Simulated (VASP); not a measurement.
## Run report: GaSb, geometry relaxation (part 1 of 2)

System: GaSb (F-43m, 2 atoms in the cell).
Method: Kohn-Sham DFT of a periodic cell, PBEsol, VASP PAW PBE potentials, recommended, no spin polarisation (VASP 6.6.1).

The structure was built on a prototype by a generator; it need not be a known phase.

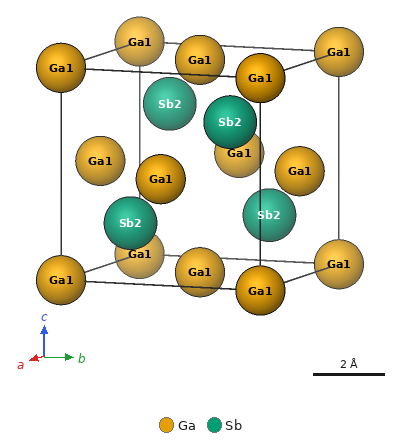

*The input geometry (spheres-only view of the cell 4 times as large as that of the calculation, set on its symmetry axes, seen slightly off an axis; atoms are numbered from 1 in the order of the input). An atom can appear more than once, as a periodic image.*

**INCAR**
```
PREC     = Accurate       # precision mode
ENCUT    = 600            # plane-wave cutoff, eV
EDIFF    = 1E-7           # SCF threshold, eV
ISMEAR   = 0              # smearing method
SIGMA    = 0.03           # smearing width, eV
LREAL    = F              # projectors in reciprocal space
LASPH    = T              # aspherical terms in the spheres
NELM     = 80             # most SCF steps
ALGO     = Normal         # electronic algorithm
ISIF     = 3              # what is computed and relaxed
LWAVE    = F              # write WAVECAR
LCHARG   = F              # write CHGCAR
GGA      = PS             # functional
IBRION   = 2              # ionic algorithm
NSW      = 90             # ionic steps
EDIFFG   = -0.005         # ionic threshold
KPAR     = 2
```

**KPOINTS**
```
Automatic mesh
0
Gamma
  10 10 10
```

**POSCAR**
```
GaSb                                    
1.0
    0.0000000000      3.0565639576      3.0565639576
    3.0565639576     -0.0000000000      3.0565639576
    3.0565639576      3.0565639576      0.0000000000
  Ga              Sb            
     1     1
Direct
     1.0000000000000000    1.0000000000000000    1.0000000000000000
     0.2500000000000000    0.2500000000000000    0.2500000000000000
```

Machine: 2 threads of Intel Xeon (Granite Rapids), 64 GiB of memory available, shared host.

Run as:
```bash
cat potpaw_PBE.64/Ga_d/POTCAR potpaw_PBE.64/Sb/POTCAR > POTCAR
mpirun -np 2 vasp_std > vasp.out
```

**OSZICAR**
```
N       E                     dE             d eps       ncg     rms          rms(c)
DAV:   1     0.823762046714E+02    0.82376E+02   -0.94278E+03  1222   0.185E+03
DAV:   2    -0.191637963831E+01   -0.84293E+02   -0.81525E+02  1367   0.337E+02
DAV:   3    -0.813277894127E+01   -0.62164E+01   -0.60974E+01  1512   0.762E+01
DAV:   4    -0.825088469794E+01   -0.11811E+00   -0.11806E+00  1441   0.116E+01
DAV:   5    -0.825358658220E+01   -0.27019E-02   -0.27018E-02  1544   0.150E+00    0.313E+00
DAV:   6    -0.817900883514E+01    0.74578E-01   -0.99035E-02  1600   0.613E+00    0.185E+00
DAV:   7    -0.815304409556E+01    0.25965E-01   -0.50608E-02  1475   0.230E+00    0.365E-01
DAV:   8    -0.815305532473E+01   -0.11229E-04   -0.52678E-03  1629   0.107E+00    0.931E-02
DAV:   9    -0.815332490700E+01   -0.26958E-03   -0.47020E-04  1332   0.197E-01    0.336E-02
DAV:  10    -0.815332590902E+01   -0.10020E-05   -0.22673E-05  1551   0.438E-02    0.797E-03
DAV:  11    -0.815333646400E+01   -0.10555E-04   -0.12666E-05  1302   0.272E-02    0.420E-03
DAV:  12    -0.815333670158E+01   -0.23758E-06   -0.50268E-07  1502   0.734E-03    0.568E-04
DAV:  13    -0.815333664348E+01    0.58107E-07   -0.36015E-08   931   0.164E-03
   1 F= -.81533366E+01 E0= -.81533100E+01  d E =-.815334E+01
       N       E                     dE             d eps       ncg     rms          rms(c)
DAV:   1    -0.815344422791E+01   -0.10753E-03   -0.14334E-03  1602   0.700E-01    0.581E-02
DAV:   2    -0.815336242081E+01    0.81807E-04   -0.16302E-04  1557   0.265E-01    0.266E-02
DAV:   3    -0.815334195881E+01    0.20462E-04   -0.24826E-05  1612   0.882E-02    0.604E-03
DAV:   4    -0.815333959544E+01    0.23634E-05   -0.25343E-06  1466   0.247E-02    0.195E-03
DAV:   5    -0.815333934983E+01    0.24561E-06   -0.14589E-07   834   0.547E-03    0.481E-04
DAV:   6    -0.815333933612E+01    0.13710E-07   -0.32805E-08   616   0.347E-03
   2 F= -.81533393E+01 E0= -.81533124E+01  d E =-.269265E-05
```

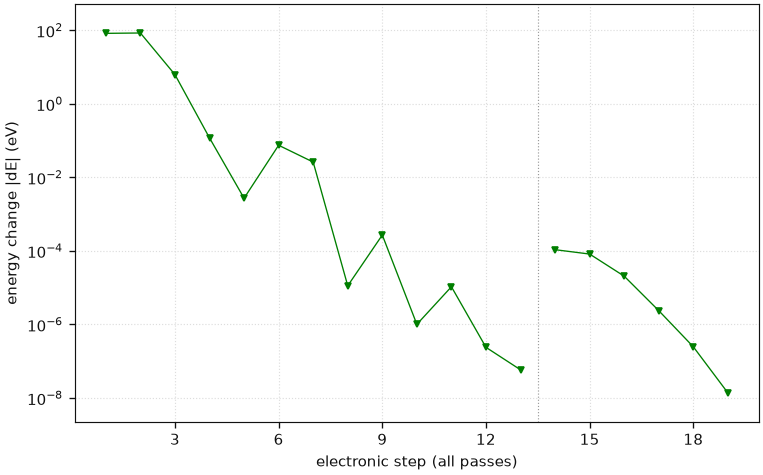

*Convergence of the self-consistent field: energy change |dE| against the electronic step. Each stretch between dotted lines is the SCF of one geometry step of a relaxation.*

The 2 ionic steps take 6 to 13 electronic steps each. The density is held fixed in the first few steps, and dE rises again when its update begins.

**Parts of OUTCAR**
```
PREC = Accurate
   ENCUT = 600
   EDIFF = 1E-7
   ISMEAR = 0
   LREAL = F
   LASPH = T
   NELM = 80
   ISIF = 3
   GGA = PS
   IBRION = 2
   NSW = 90
   EDIFFG = -0.005

 ion  position               nearest neighbor table
   1  0.000  0.000  0.000-   2 2.65   2 2.65   2 2.65   2 2.65
   2  0.250  0.250  0.250-   1 2.65   1 2.65   1 2.65   1 2.65

  LATTYP: Found a face centered cubic cell.
 ALAT       =     6.1131279152

  Lattice vectors:

 A1 = (   0.0000000000,   3.0565639576,   3.0565639576)
 A2 = (   3.0565639576,   0.0000000000,   3.0565639576)
 A3 = (   3.0565639576,   3.0565639576,   0.0000000000)

Analysis of symmetry for initial positions (statically):
=====================================================================
 Subroutine PRICEL returns:
 Original cell was already a primitive cell.

 Routine SETGRP: Setting up the symmetry group for a
 face centered cubic supercell.

 Subroutine GETGRP returns: Found 24 space group operations
 (whereof 24 operations were pure point group operations)
 out of a pool of 48 trial point group operations.

The static configuration has the point symmetry T_d .

Analysis of symmetry for dynamics (positions and initial velocities):
=====================================================================
 Subroutine PRICEL returns:
 Original cell was already a primitive cell.

 Routine SETGRP: Setting up the symmetry group for a
 face centered cubic supercell.

 Subroutine GETGRP returns: Found 24 space group operations
 (whereof 24 operations were pure point group operations)
 out of a pool of 48 trial point group operations.

The dynamic configuration has the point symmetry T_d .

 Subroutine INISYM returns: Found 24 space group operations
 (whereof 24 operations are pure point group operations),
 and found     1 'primitive' translations

----------------------------------------------------------------------------------------

                                     Primitive cell

  volume of cell :      57.1124

  direct lattice vectors                    reciprocal lattice vectors
     0.000000000  3.056563958  3.056563958    -0.163582378  0.163582378  0.163582378
     3.056563958  0.000000000  3.056563958     0.163582378 -0.163582378  0.163582378
     3.056563958  3.056563958  0.000000000     0.163582378  0.163582378 -0.163582378

  length of vectors
     4.322634203  4.322634203  4.322634203     0.283332990  0.283332990  0.283332990

  position of ions in fractional coordinates (direct lattice)
     0.000000000  0.000000000  0.000000000
     0.250000000  0.250000000  0.250000000

  ion indices of the primitive-cell ions
   primitive index   ion index
                 1           1
                 2           2

----------------------------------------------------------------------------------------

 KPOINTS: Automatic mesh

Automatic generation of k-mesh.
 Grid dimensions read from file:
 generate k-points for:   10   10   10

 Generating k-lattice:

  Cartesian coordinates                     Fractional coordinates (reciprocal lattice)
    -0.016358238  0.016358238  0.016358238     0.100000000  0.000000000  0.000000000
     0.016358238 -0.016358238  0.016358238     0.000000000  0.100000000  0.000000000
     0.016358238  0.016358238 -0.016358238     0.000000000  0.000000000  0.100000000

  Length of vectors
     0.028333299  0.028333299  0.028333299

  Shift w.r.t. Gamma in fractional coordinates (k-lattice)
     0.000000000  0.000000000  0.000000000

 Subroutine IBZKPT returns following result:
 ===========================================

 Found     47 irreducible k-points:

 Following reciprocal coordinates:
            Coordinates               Weight
  0.000000  0.000000  0.000000      1.000000
  0.100000  0.000000  0.000000      8.000000
  0.200000  0.000000  0.000000      8.000000
  0.300000  0.000000  0.000000      8.000000
  0.400000  0.000000  0.000000      8.000000
  0.500000  0.000000  0.000000      4.000000
  0.100000  0.100000  0.000000      6.000000
  0.200000  0.100000  0.000000     24.000000
  0.300000  0.100000  0.000000     24.000000
  0.400000  0.100000  0.000000     24.000000
  0.500000  0.100000  0.000000     24.000000
 -0.400000  0.100000  0.000000     24.000000
 -0.300000  0.100000  0.000000     24.000000
 -0.200000  0.100000  0.000000     24.000000
 -0.100000  0.100000  0.000000     12.000000
  0.200000  0.200000  0.000000      6.000000
  0.300000  0.200000  0.000000     24.000000
  0.400000  0.200000  0.000000     24.000000
  0.500000  0.200000  0.000000     24.000000
 -0.400000  0.200000  0.000000     24.000000
 -0.300000  0.200000  0.000000     24.000000
 -0.200000  0.200000  0.000000     12.000000
  0.300000  0.300000  0.000000      6.000000
  0.400000  0.300000  0.000000     24.000000
 [... further k-points ...]
   k-points           NKPTS =     47   k-points in BZ     NKDIM =     47   number of bands    NBANDS=     13
   number of dos      NEDOS =    301   number of ions     NIONS =      2
   total plane-waves  NPLWV =  46656
   dimension x,y,z NGX =    36 NGY =   36 NGZ =   36
   dimension x,y,z NGXF=    72 NGYF=   72 NGZF=   72
   ions per type =               1   1
   NGX,Y,Z   is equivalent  to a cutoff of  13.85, 13.85, 13.85 a.u.
   NGXF,Y,Z  is equivalent  to a cutoff of  27.69, 27.69, 27.69 a.u.
 SYSTEM =  unknown system
   PREC   = accura    normal or accurate (medium, high low for compatibility)
   ISTART =      0    job   : 0-new  1-cont  2-samecut
   ICHARG =      2    charge: 1-file 2-atom 10-const
   ISPIN  =      1    spin polarized calculation?
   LNONCOLLINEAR =      F non collinear calculations
   LSORBIT =      F    spin-orbit coupling
   LASPH  =      T    aspherical Exc in radial PAW
   ENCUT  =  600.0 eV  44.10 Ry    6.64 a.u.   8.63  8.63  8.63*2*pi/ulx,y,z
   NELM   =     80;   NELMIN=  2; NELMDL= -5     # of ELM steps
   EDIFF  = 0.1E-06   stopping-criterion for ELM
   LREAL  =      F    real-space projection
   EDIFFG = -.5E-02   stopping-criterion for IOM
   NSW    =     90    number of steps for IOM
   IBRION =      2    ionic relax: 0-MD 1-quasi-New 2-CG
   NFREE  =      1    steps in history (QN), initial steepest desc. (CG)
   ISIF   =      3    stress and relaxation
   ISYM   =      2    0-nonsym 1-usesym 2-fastsym
   POTIM  = 0.5000    time-step for ionic-motion
   TEBEG  =    0.0;   TEEND  =   0.0 temperature during run
   PSTRESS=    0.0 pullay stress
   NELECT =      18.0000    total number of electrons
   NUPDOWN=      -1.0000    fix difference up-down
   EMIN   =  10.00;   EMAX   =-10.00  energy-range for DOS
   EFERMI =   0.00;   METHOD = LEGACY
   ISMEAR =     0;   SIGMA  =   0.03  broadening in eV -4-tet -1-fermi 0-gaus
   EFERMI_NEDOS =   21; number of points for ismear=-14 and -15
   IALGO  =     38    algorithm
   IMIX   =      4    mixing-type and parameters
     AMIX     =   0.40;   BMIX     =  1.00
     AMIX_MAG =   1.60;   BMIX_MAG =  1.00
  volume/ion in A,a.u.               =      28.56       192.71
  Fermi-wavevector in a.u.,A,eV,Ry     =   1.114095  2.105334 16.887652  1.241207
  Thomas-Fermi vector in A             =   2.250686
   LORBIT       =      0    0 simple, 1 ext, 2 COOP (PROOUT), +10 PAW based schemes
   GGA     = PS    functional components
   LHFCALC =     F    Hartree Fock is set to
   AEXX    =    0.0000 exact exchange contribution
```

The PBEsol cell relaxation behind this (2 atoms in its input) took 15 s of wall time on 2 MPI ranks of Intel Xeon 6975P-C (Granite Rapids). The machine was shared with other jobs, which can slow a run.
